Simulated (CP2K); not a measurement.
Consider guanidinium at its PBE geometry (Å).

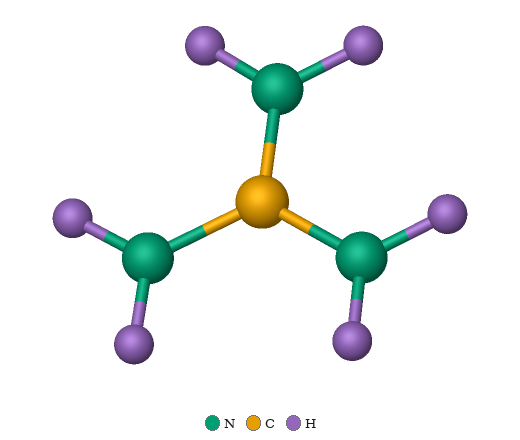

The molecule (nitrogen teal, carbon orange, hydrogen purple).

```xyz
10

N    -0.5925    0.9333    0.7485
C     0.0027   -0.0022   -0.0030
N     1.3405   -0.1014   -0.0087
N    -0.7458   -0.8316   -0.7452
H    -1.6023    1.0148    0.7882
H    -0.0576    1.5570    1.3424
H     1.9164    0.5039    0.5655
H     1.8175   -0.8115   -0.5526
H    -1.7547   -0.7392   -0.7802
H    -0.3241   -1.5231   -1.3548
```

Method: CP2K XAS_TDP, all-electron GAPW, PBEh(45%), aug-cc-pVDZ, TDA, no relativity.

Question: Predict the bright core excitations at the N K edge.

Leading lines: N1 398.28 eV and N4 398.29 eV. The leading line of an atom is its first one with 35 % of the strongest within 2.5 eV of its lowest line over the strength cut. 

The first six lines of each atom computed with a strength over 0.0015:

```csv
atom,energy (eV),states,"strength, one atom"
"N1 (bonded to C and 2 H), 2 alike",398.28,1,0.0194
,399.55,1,0.0076
,400.24,1,0.0330
,401.56,1,0.0046
,401.93,1,0.0100
,402.47,1,0.0110
N4 (bonded to C and 2 H),398.29,1,0.0194
,399.56,1,0.0074
,400.26,1,0.0330
,401.57,1,0.0054
,401.92,1,0.0099
,402.48,1,0.0110
```

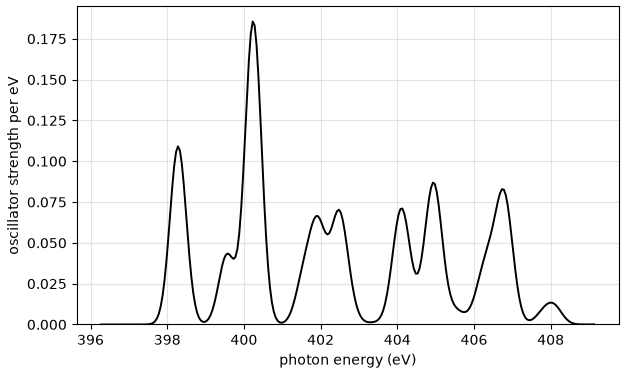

All atoms added, broadened by 0.5 eV.

Lines are vertical, at one geometry, with no vibrational structure. Without a correction of the core level, line positions, and the gaps between valence and Rydberg lines, follow the share of exact exchange. At this level such K lines come out 3 to 6 eV under measured ones. These values hold no scalar relativity, about 0.2 eV for N 1s. Rydberg lines, and the discretised continuum above threshold, depend on the basis and the box. The ion (charge +1) is isolated, with no counter-ion or solvent.

Measured cost: 29 s on 4 threads of Arm Neoverse V1, shared host (CP2K, core-level spectrum, PBEh(45%), all-electron, CH6N3, 10 atoms, charge +1, basis aug-cc-pVDZ).

[Banner, clock and machine lines of the logs are left out without a mark of their own.]

[Logs are printed without paths, hosts, clocks, repeated set-up lines and the standing remarks that a program may print on its own settings, such as how far it seeks lower states.]

[Hosts, paths, dates, database ids (printed as entryN), source tags and the programs' standing remarks are cut or masked in the printed files.]
